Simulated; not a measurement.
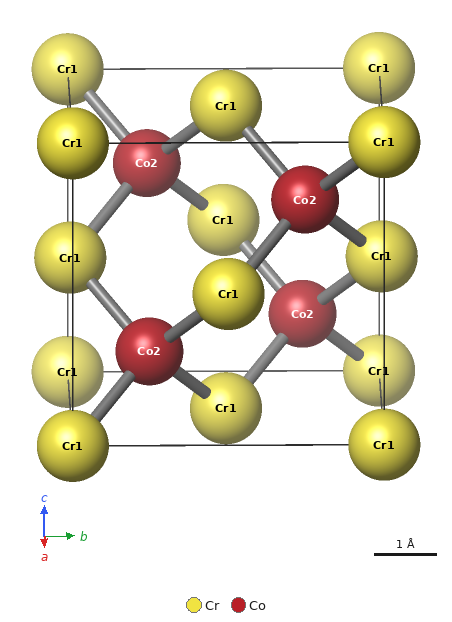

Fig. 1: The input geometry (ball-and-stick view of the cell 4 times as large as that of the calculation, set on its symmetry axes, seen at an oblique angle; atoms are numbered from 1 in the order of the input). An atom can appear more than once, as a periodic image.

# Band-structure calculation, with input and output: CrCo

System: CrCo (F-43m, 2 atoms in the cell).
Method: DFT PBE, scalar-relativistic, plane waves, PAW, spin-polarised.

The structure was made by a generator, so it may or may not be a known phase. Figures and captions count atoms from 1; the log counts them from 0 in places.

## The input
```yaml
crystal:
  lattice:
    - [0.0, 2.5121068308, 2.5121068308]
    - [2.5121068308, 0.0, 2.5121068308]
    - [2.5121068308, 2.5121068308, 0.0]
  atoms:
    - { symbol: Cr, position: [0.0, 0.0, 0.0], spin: 1.31 }
    - { symbol: Co, position: [0.25, 0.25, 0.25], spin: -0.41 }
basis:
  ecutwfc: 420
kpoints:
  mp_grid: { grid: [20, 20, 20] }
  band_path:
    path:
      - [[0.0, 0.0, 0.0], [-0.5, -0.5, 0.0], [-0.375, -0.375, 0.25]]
      - [[-0.375, 0.0, 0.375], [0.0, 0.0, 0.0], [0.0, 0.0, 0.5], [-0.5, -0.25, 0.25], [-0.5, -0.5, 0.0]]
    npoints: 14
hamiltonian:
  xc: pbe
scf:
  occupations: { method: gaussian, width: 0.1 }
  n_extra_bands: 6
output:
  forces: true
  stress: true
  eigenvalues: true
  populations: true
  dos: { projected: true, de: 0.02, nscf_kmesh: { grid: [24, 24, 24] } }
  bader: true
magnetization:
  spin_polarized: true
checkpoint:
  read: start.run
  write: ck
  compress: false
  write_wavefunctions: false
  write_every: 100000
```

Run on 1 thread of Intel Xeon @ 2.50GHz (Skylake/Cascade Lake), 12 GiB of memory available, shared host.

Command:
```bash
dft run input.yaml --threads 1 --pin off --max-ram 2560MiB --backend cpu --events-out ev --progress --plain --runs-dir out
```

## Log
```
Warning: checkpoint.read: spin seed differs: saved 38eac7ec0bc9…, current dd9a9ecffaf0…; the loaded state replaces the seed-built initial guess (but the starting_ns of a DFT+U solve that opens without the state's occupation matrices), so the run may converge into the producing seed's basin, or, where the symmetry group that follows from this deck's starting moments and starting_ns does not hold the saved magnetisation, lose that magnetisation at its first build. Where atoms have moved since the state was saved, this difference can also decide whether moments are moved with them. A self-consistent run of this deck without the state starts from its starting moments and, under a DFT+U term, its starting_ns
scf.n_extra_bands = 6 over 16 filled bands (N_el = 31.0): the run solves 22 bands
Engine: dft, x86_64-unknown-linux-gnu
Pseudopotentials: kind: paw
Pseudopotential: Cr, paw, valence charge 14, recommended cutoff 420 eV (normal), Cr.paw
Pseudopotential: Co, paw, valence charge 17, recommended cutoff 420 eV (normal), Co.paw
Functional definition: PBE
  parameter kappa = 0.804
  parameter beta = 0.06672455060314922
  exchange = pbe_x(kappa = kappa, mu = beta*pi^2/3)
  correlation = pbe_c(beta = beta)
Crystal: 2 atoms, lattice volume = 31.706 Å³
Basis set: ecut = 420 eV, 609 PW (Γ), exchange–correlation on 48×48×48 points (8 copies of the dense FFT grid, shifted against one another)
Bands: 22, of which v1, the nominal top of the filled ones, is band 16 counted from 1 (15 counted from 0)
Symmetry: 24 space group operations
Space group: F-43m (ITA 216), of the structure as read, at distance tolerance 3.2e-5 Å
Magnetic group: BNS 216.74 (UNI 1576), of the structure as read, at distance tolerance 3.2e-5 Å
k-points: 256 of 8000 (time reversal used)
Non-local potential: Cr, projectors of the file, l = 0: 3, l = 1: 2, l = 2: 3, l = 3: 1
Non-local potential: Co, projectors of the file, l = 0: 3, l = 1: 2, l = 2: 3, l = 3: 1
PAW form: soft (Blöchl's): semilocal exchange-correlation on the pseudo side does not see the compensation charge
PAW one-centre angular grid: Cr, 590 points (default); XC on 64 Gauss nodes
PAW one-centre angular grid: Co, 590 points (default); XC on 64 Gauss nodes
Initial density: read from a saved state, or passed on in memory by an earlier SCF of this step, an earlier step, the calling program or the single point that the run made first
Stability of the state it starts from, as read at its close in the collinear treatment: not read negative (Ritz values of 1 − χ₀K, real part plus size of imaginary part, from 0.85 to 2.9, by its mixing steps under the symmetry group of the SCF that read it); its run was given moments
Starting moments: Σ|m| = 1.72 μB on 2 of 2 sites; this step starts from the density that it was given
Initial wavefunctions: pseudopotential atomic-orbital guess
Functional: x = pbe(κ = 0.804, μ = 0.2195149727645171), c = pbe(β = 0.06672455060314922)
iter 1 solved again at ethr=6.17e-8 eV; its pass at ethr=3.10e-3 eV (dr2=1.91e-5 eV) is discarded
SCF iter   1: F=—  HF=-8501.267384 eV  |F-HF|=—  |Δ(HF+E_count)|=         —  Δρ=4.43e-7 (↑4.26e-7 ↓4.43e-7)  dr2=1.90e-10  dr2_m=7.85e-12  M=1.030 μB ∫|m|=1.816 μB  β_m=0.30  ethr=6.17e-8  ⟨swp⟩=3.0  Hψ=74169  notcnv=0
eigensolver tolerance schedule: the retry pair's looser diagonalisation over-reported the residual by 100814.25 of it (diagonalisation noise at an unbounded share of the residual, at the tolerance the schedule requests for it); recorded, not acted on — ethr = c·dr2/N_el stays at c = 1.0e-1
preconditioner: auto → Kerker (q_TF=auto, 2.718 Å⁻¹)  [metal: Δε(μ)=0.009 eV  Ē_g=5.852 eV  σ=0.100 eV  W_gap=0.05  n_scr=14 (ndim 8)  ℏωp=25.5 eV  f_vac=0.000  D(μ)=1.52/eV (n_scr^D=14)]
spin=Collinear: Kerker preconditioning applied to the charge; magnetization (m = ρ↑ − ρ↓) channel mixes plain (no charge-response kernel on spin).
SCF iter   2: F=-8501.267384 eV  HF=-8501.267384 eV  |F-HF|=7.24e-10  |Δ(HF+E_count)|=   1.27e-8  Δρ=8.72e-7 (↑8.72e-7 ↓6.86e-7)  dr2=7.54e-10  dr2_m=2.69e-12  M=1.030 μB ∫|m|=1.816 μB  ethr=1.00e-12  ⟨swp⟩=6.1  Hψ=42055  notcnv=0
SCF 1 converged in 2 iterations: F = -8501.267384 eV  dr2 = 7.54e-10
  greatest PAW one-centre occupation: 1.000 electrons in one spin orbital (limit 2), on the Co atom at site 1 (counted from 0), in its partial waves of l = 1
NSCF: frozen V_eff on 86 k-points
NSCF: frozen V_eff on 413 k-points
SCF converged after 2 iterations
Magnetization: 1.0297 μB (16.0148 up, 14.9852 down)
Absolute magnetization: 1.8157 μB (∫|ρ↑−ρ↓|, with the PAW one-centre terms)
Spin contamination: 0.1243 ħ² per cell (⟨S²⟩ above its minimum at these occupations)
Per-site moments (μB) at R_I (Å): [(1.1945138642043673, 0.8974136871534518), (-0.3693742076159383, 0.8974136871534518)]
Free energy (F): -8501.267384 eV
Harris-Foulkes:  -8501.267384 eV  (|F-HF|=7.24e-10)
Internal energy: -8501.259798 eV  (E = F + TS)
E sigma→0 (E₀):  -8501.263591 eV
Entropy (-TS):   -0.007586 eV (-3.793 meV/atom)
Fermi energy:    12.266236 eV
--- Per-component energies (eV) ---
  E_band       = -592.242987
  E_kinetic    = 802.386934
  E_local      = -5378.050800  (includes V_loc(G=0)·N_el)
  E_nonlocal   = 537.909959
  E_hartree    = 2284.095010
  E_xc         = -297.019907
  E_vxc        = -381.048236  (∫ρ·V_xc dr)
  E_paw        = -2717.007846  (= ΣΔE_a)
  E_vpaw       = -741.631648  (= ΣTr[D̂ρ^β])
  E_aug_tail   = 0.000452  (compensation charges beyond the density's cutoff)
  E_ewald      = -3733.573600
  E_smearing   = -0.007586  (= −TS)
  E_closure    = 0.000000  (closes the sum)
  Σ components = -8501.267384   (vs F -8501.267384, Δ=0.00e0)
--- Forces (eV/Å), atoms counted from 1 ---
  atom   1  Cr    -0.00000000     0.00000000     0.00000000
  atom   2  Co     0.00000000    -0.00000000    -0.00000000
  max |Σ_I F_I| component: 1.11e-16 eV/Å
--- Stress (GPa, compression-positive) ---
        0.042987      -0.000000       0.000000
       -0.000000       0.042987      -0.000000
        0.000000      -0.000000       0.042987
  P = ⅓ Tr σ = 0.0430 GPa (0.430 kbar)
--- Band table (eV; the first three rows and the last of 512) ---
  k-point 0 ↑: bands = ["-82.5031", "-59.8993", "-45.8311", "-45.8311", "-45.8311", "-31.2639", "-31.2639", "-31.2639", "5.8151", "9.5656", "9.5656", "9.9221", "9.9221", "9.9221", "11.9111", "11.9111", "11.9111", "13.4357", "13.4357", "25.6763", "25.6763", "25.6763"]
  k-point 1 ↑: bands = ["-82.5031", "-59.8993", "-45.8312", "-45.8312", "-45.8311", "-31.2644", "-31.2639", "-31.2639", "5.8640", "9.5396", "9.5396", "9.9243", "9.9611", "9.9611", "11.8823", "11.9071", "11.9071", "13.4362", "13.4362", "24.3453", "25.1567", "25.1567"]
  k-point 2 ↑: bands = ["-82.5031", "-59.8994", "-45.8313", "-45.8313", "-45.8309", "-31.2659", "-31.2638", "-31.2638", "6.0096", "9.4883", "9.4883", "9.9320", "10.0478", "10.0478", "11.7977", "11.8985", "11.8985", "13.4368", "13.4368", "22.8842", "24.6220", "24.6220"]
  k-point 255 ↓: bands = ["-82.9410", "-58.5151", "-46.2661", "-46.2648", "-46.2517", "-29.9227", "-29.9110", "-29.9033", "9.0118", "9.0274", "10.1185", "10.4278", "10.4334", "11.0714", "11.7522", "12.6210", "14.0013", "14.4775", "15.5983", "15.7645", "15.8520", "16.6749"]
--- Löwdin populations: 2 sites ---
  site symbol       q [e]    m [muB]
     0     Cr     13.9400     1.4559
     1     Co     16.8430    -0.4264
  spilling = 0.007000 (of n_electrons = 31.000000)
--- Bader charges: 2 sites ---
  site symbol  charge [e]  shift [e]    m [muB]
     0     Cr      0.5850     0.0039     1.3826
     1     Co     -0.5850     0.0039    -0.3529
  estimated error of the sums over rays = 5.1e-4 e
```

## File bader_charges.tsv
```
# site	symbol	x_ang	y_ang	z_ang	partial_charge_e	electrons	volume_ang3	relative_density_drop	shared_charge_e	partial_wave_shift_e	spin_moment_mub
# quadrature_error_electrons = 5.1e-4
0	Cr	0.0000	0.0000	0.0000	0.58498	23.41502	13.89	-	0.58498	0.00385	1.38260
1	Co	1.2561	1.2561	1.2561	-0.58498	27.58498	17.81	-	-0.58498	0.00385	-0.35294
```

## File populations.tsv
```
# site	symbol	l	j	q_up	q_dn
# orbitals = lowdin
# n_electrons = 31.000000
# spilling = 0.007000
0	Cr	0_3S	-	0.994975	0.995237
0	Cr	0_4S	-	0.425500	0.420741
0	Cr	1_3P	-	2.993043	2.993976
0	Cr	2_3D	-	3.284448	1.832118
1	Co	0_3S	-	0.987458	0.986741
1	Co	0_4S	-	0.454495	0.498328
1	Co	1_3P	-	2.996027	2.992959
1	Co	2_3D	-	3.770275	4.156673
```

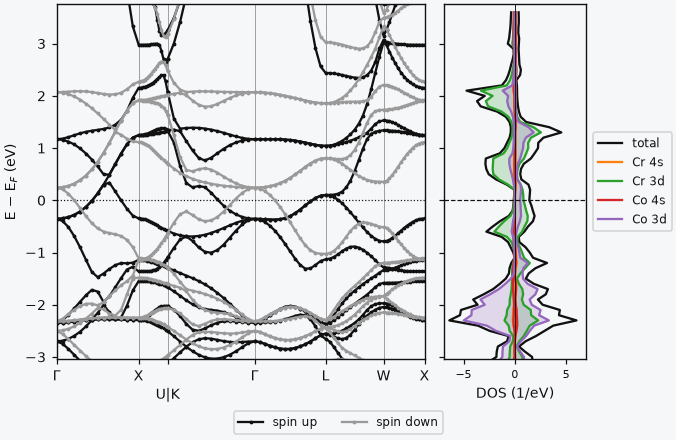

Fig. 2: Band structure along Γ–X–U|K–Γ–L–W–X and density of states (projected on Löwdin-orthogonalised atomic shells), with energies from the Fermi level. Bands cross the Fermi level: a metal at this level of theory.

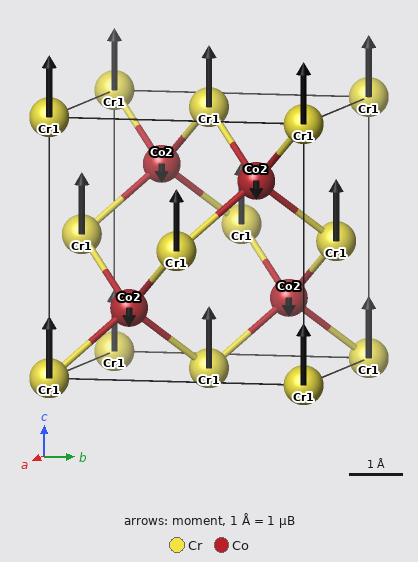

Fig. 3: Magnetic moments of the sites as black arrows (ball-and-stick view of the cell 4 times as large as that of the calculation, set on its symmetry axes, seen slightly off an axis; atoms are numbered from 1 in the order of the input); small moments hardly show. The run is collinear, so the axis drawn is arbitrary. Site moments: Cr1 (1.19 μB); Co2 (−0.37 μB). They are counted near the atoms and needn't add up to the moment of the cell.

## Summary

- outcome: converged
- space group (tolerance 0.01 Å): F-43m (216)
- electrons treated: 31
- free energy: −8501.2674 eV
- Fermi energy: 12.266 eV
- gap on the k-point mesh: none (metallic)
- net moment of the cell: 1.03 μB
- integrated absolute moment: 1.82 μB
- pressure: 0.04 GPa
- largest force (length of the vector): under 0.001 eV/Å
- wall time: 2.3 min
- peak memory: 0.62 GiB

## Notes

The program warns: the state was not tested for a lower one.
